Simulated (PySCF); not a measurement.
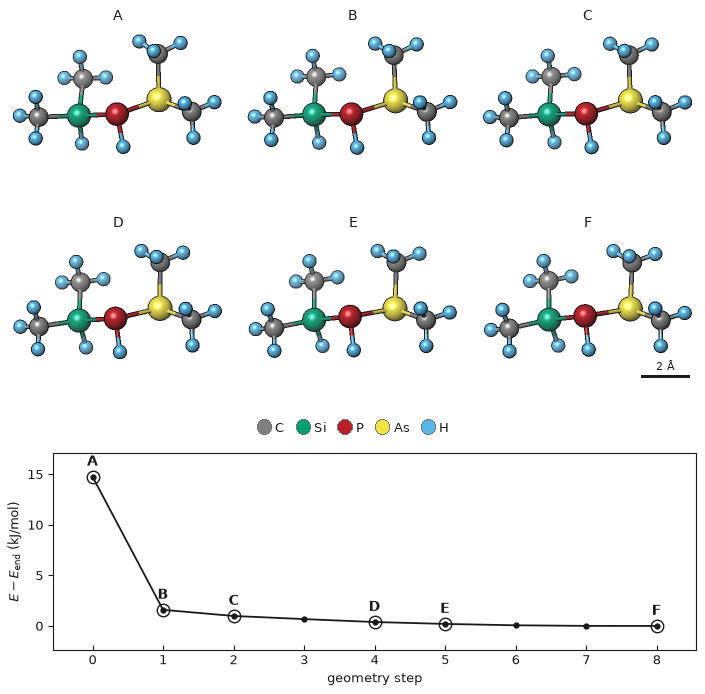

Frames of a relaxation of C₄H₁₄AsPSi, marked on the history of the run. Style: ball-and-stick. Shown at a tilt.

The start comes from GFN2-xTB. Its atoms were then displaced at random by about 0.01 Å.

Method: PBE0-D3(BJ)/def2-SVP geometry optimisation, gas phase in PySCF. 

### Describe the path.

The largest moves after the best rigid fit, 0.42 Å, are those of H atoms. Largest moves by element: H 0.42 Å, C 0.32 Å, P 0.24 Å, Si 0.13 Å, As 0.11 Å. Among the contacts that change: As–P 2.284 → 2.350 Å, C–H 1.061 → 1.102 Å, C–Si 1.911 → 1.881 Å, H–Si 1.472 → 1.499 Å. Among the angles between lasting bonds that change: H–C–H 105.1° → 108.1°. The energy falls by 14.8 kJ/mol in 8 geometry steps. From step 0 to 1: an H atom moves most (0.17 Å), energy −13.2 kJ/mol. From step 1 to 2: an H atom moves most (0.03 Å), energy −0.61 kJ/mol. From step 2 to 4: an H atom moves most (0.15 Å), energy −0.60 kJ/mol. From step 4 to 5: an H atom moves most (0.12 Å), energy −0.19 kJ/mol. From step 5 to 8: an H atom moves most (0.06 Å), energy −0.20 kJ/mol.

```tsv
step	E − E(0), kJ/mol
0	0.00
1	-13.17
2	-13.78
3	-14.09
4	-14.38
5	-14.57
6	-14.70
7	-14.76
8	-14.77
```

The PBE0-D3(BJ)/def2-SVP geometry optimisation behind this (21 atoms in its input) needed 3 min of wall time on one thread of Arm Neoverse V2, with a peak memory of 0.97 GiB. The host was shared with other jobs, which can slow a run.
